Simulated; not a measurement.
# Foreign atoms in SiC: formation energies and levels

Foreign atoms in SiC (F4̄3m): P on a C site (P_C); Cl on a C site (Cl_C); Br on a C site (Br_C); Se on a C site (Se_C); F on a C site (F_C); B on a C site (B_C). All were run with r²SCAN. Each line is the lowest formation energy of one defect, its slope the charge, its dots the transition levels. Chemical potentials are those of the pure elements.

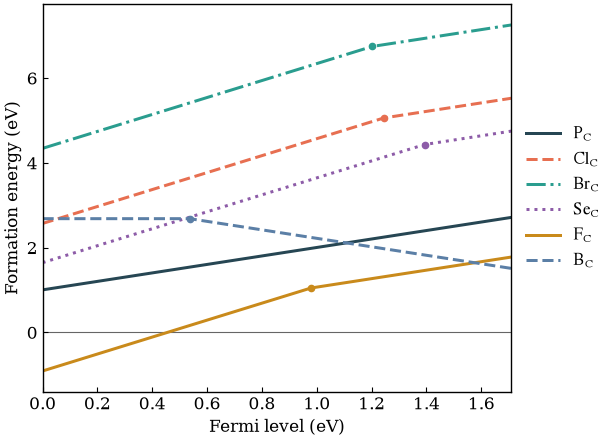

P_C, Cl_C, Br_C, Se_C and F_C are donors for every position of the Fermi level in the gap. B_C is an acceptor with its level in the gap, 0.54 eV above the valence edge.

| defect | charge states | transition levels above the valence edge (eV) |
| --- | --- | --- |
| P_C | +1 to 0 | none, +1 throughout |
| Cl_C | +2 to 0 | +2/+1 at 1.24 |
| Br_C | +2 to 0 | +2/+1 at 1.20 |
| Se_C | +2 to 0 | +2/+1 at 1.39 |
| F_C | +2 to 0 | +2/+1 at 0.98 |
| B_C | +1 to −1 | 0/−1 at 0.54 |

Charged states carry finite-size corrections of up to 1.58 eV. The gap is 1.71 eV in r²SCAN, as a rule still less than the measured one. Compounds of the foreign elements can set lower chemical potentials, which raises each defect's energy by an amount of its own and leaves its levels alone; so compare slopes and levels rather than heights.

Values given without a source come from calculations.

Wall times in the study that this comes from, which may hold more runs than are used here, on shared hosts:

| run | level | formula | atoms | charge | k-mesh | cutoff | hardware | runs | wall time |
| --- | --- | --- | --- | --- | --- | --- | --- | --- | --- |
| relaxation of atoms | r2SCAN | Si27PC26; SiC; Si27C26Cl | 2 to 54 | -1 to +1 | 2×2×2 to 6×6×6 | 500 eV | 4 threads of Intel Xeon 6975P-C (Granite Rapids) | 6 | 0.65 to 87 s each |
| relaxation of atoms | r2SCAN, spin-polarised | Si27PC26; Si27C26Cl | 54 | -1 to +2 | 2×2×2 | 500 eV | 4 threads of Intel Xeon 6975P-C (Granite Rapids) | 6 | 2.5 to 4.8 min each |
| SCF, from a saved state | r2SCAN | Si27PC26; Si27C26Cl | 54 | -1 to +1 | 2×2×2 | 500 eV | 4 threads of Intel Xeon 6975P-C (Granite Rapids) | 4 | 9 to 12 s each |
| SCF, from a saved state | r2SCAN, spin-polarised | Si27PC26; Si27C26Cl | 54 | 0 | 2×2×2 | 500 eV | 4 threads of Intel Xeon 6975P-C (Granite Rapids) | 8 | 34 to 85 s each |
| SCF and fields at the nuclei, from a saved state | r2SCAN, spin-polarised | Si27PC26; Si27C26Cl | 54 | -1 to +2 | 2×2×2 | 500 eV | 4 threads of Intel Xeon 6975P-C (Granite Rapids) | 6 | 20 to 25 s each |
| SCF and bands | r2SCAN | SiC | 2 | 0 | 6×6×6 | 500 eV | 4 threads of Intel Xeon 6975P-C (Granite Rapids) | 2 | 0.96 to 1.4 s each |
| place-levels (post-processing) | r2SCAN | Si27PC26; Si27C26Cl | 54 | 0 | – | – | 4 threads of Intel Xeon 6975P-C (Granite Rapids) | 2 | 0.32 to 0.49 s each |
| relaxation of atoms | r2SCAN | Si27C26Br; SiC | 2 to 54 | -1 to +1 | 2×2×2 to 6×6×6 | 500 eV | 4 threads of Intel Xeon Platinum 8375C at 2.90GHz (Ice Lake) | 3 | 0.93 s to 2.4 min each |
| relaxation of atoms | r2SCAN, spin-polarised | Si27C26Br | 54 | -1 to +2 | 2×2×2 | 500 eV | 4 threads of Intel Xeon Platinum 8375C at 2.90GHz (Ice Lake) | 4 | 4.5 to 9.8 min each |
| SCF, from a saved state | r2SCAN | Si27C26Br | 54 | -1 to +1 | 2×2×2 | 500 eV | 4 threads of Intel Xeon Platinum 8375C at 2.90GHz (Ice Lake) | 2 | 13 s each |
| SCF, from a saved state | r2SCAN, spin-polarised | Si27C26Br | 54 | 0 | 2×2×2 | 500 eV | 4 threads of Intel Xeon Platinum 8375C at 2.90GHz (Ice Lake) | 5 | 51 to 94 s each |
| SCF and fields at the nuclei, from a saved state | r2SCAN, spin-polarised | Si27C26Br | 54 | -1 to +2 | 2×2×2 | 500 eV | 4 threads of Intel Xeon Platinum 8375C at 2.90GHz (Ice Lake) | 4 | 28 to 32 s each |
| SCF and bands | r2SCAN | SiC | 2 | 0 | 6×6×6 | 500 eV | 4 threads of Intel Xeon Platinum 8375C at 2.90GHz (Ice Lake) | 1 | 1.4 s |
| place-levels (post-processing) | r2SCAN | Si27C26Br | 54 | 0 | – | – | 4 threads of Intel Xeon Platinum 8375C at 2.90GHz (Ice Lake) | 1 | 0.58 s |
| relaxation of atoms | r2SCAN, spin-polarised | Si27C26Se; Si27BC26 | 54 | -1 to +1 | 2×2×2 | 500 eV | 4 threads of Arm Neoverse V1 | 5 | 5.2 to 14 min each |
| relaxation of atoms | r2SCAN | Si27C26Se; SiC; Si27BC26 | 2 to 54 | -1 to +2 | 2×2×2 to 6×6×6 | 500 eV | 4 threads of Arm Neoverse V1 | 6 | 1.1 s to 3.5 min each |
| SCF and fields at the nuclei, from a saved state | r2SCAN, spin-polarised | Si27C26Se; Si27BC26 | 54 | -1 to +1 | 2×2×2 | 500 eV | 4 threads of Arm Neoverse V1 | 5 | 49 to 58 s each |
| SCF, from a saved state | r2SCAN | Si27C26Se; Si27BC26 | 54 | -1 to +2 | 2×2×2 | 500 eV | 4 threads of Arm Neoverse V1 | 7 | 21 to 40 s each |
| SCF and bands | r2SCAN | SiC | 2 | 0 | 6×6×6 | 500 eV | 4 threads of Arm Neoverse V1 | 2 | 1.8 to 1.9 s each |
| place-levels (post-processing) | r2SCAN | Si27C26Se; Si27BC26 | 54 | 0 | – | – | 4 threads of Arm Neoverse V1 | 2 | 0.44 to 0.48 s each |
| relaxation of atoms | r2SCAN | Si27C26F; SiC | 2 to 54 | -1 to +1 | 2×2×2 to 6×6×6 | 500 eV | 4 threads of Intel Xeon Platinum 8259CL at 2.50GHz (Skylake/Cascade Lake) | 3 | 1.7 s to 7.1 min each |
| relaxation of atoms | r2SCAN, spin-polarised | Si27C26F | 54 | -1 to +2 | 2×2×2 | 500 eV | 4 threads of Intel Xeon Platinum 8259CL at 2.50GHz (Skylake/Cascade Lake) | 3 | 17 to 18 min each |
| SCF, from a saved state | r2SCAN | Si27C26F | 54 | -1 to +1 | 2×2×2 | 500 eV | 4 threads of Intel Xeon Platinum 8259CL at 2.50GHz (Skylake/Cascade Lake) | 2 | 23 to 24 s each |
| SCF, from a saved state | r2SCAN, spin-polarised | Si27C26F | 54 | 0 | 2×2×2 | 500 eV | 4 threads of Intel Xeon Platinum 8259CL at 2.50GHz (Skylake/Cascade Lake) | 4 | 84 s to 2.4 min each |
| SCF and fields at the nuclei, from a saved state | r2SCAN, spin-polarised | Si27C26F | 54 | -1 to +2 | 2×2×2 | 500 eV | 4 threads of Intel Xeon Platinum 8259CL at 2.50GHz (Skylake/Cascade Lake) | 3 | 50 to 54 s each |
| SCF and bands | r2SCAN | SiC | 2 | 0 | 6×6×6 | 500 eV | 4 threads of Intel Xeon Platinum 8259CL at 2.50GHz (Skylake/Cascade Lake) | 1 | 2.8 s |
| place-levels (post-processing) | r2SCAN | Si27C26F | 54 | 0 | – | – | 4 threads of Intel Xeon Platinum 8259CL at 2.50GHz (Skylake/Cascade Lake) | 1 | 0.87 s |
| SCF, from a saved state | r2SCAN, spin-polarised | Si27BC26 | 54 | 0 | 2×2×2 | 500 eV | 4 threads of Arm Neoverse V1 | 3 | 1.8 to 14 min each |

Each time is that of one step. Some steps read the files of earlier runs, which need not all be listed here.
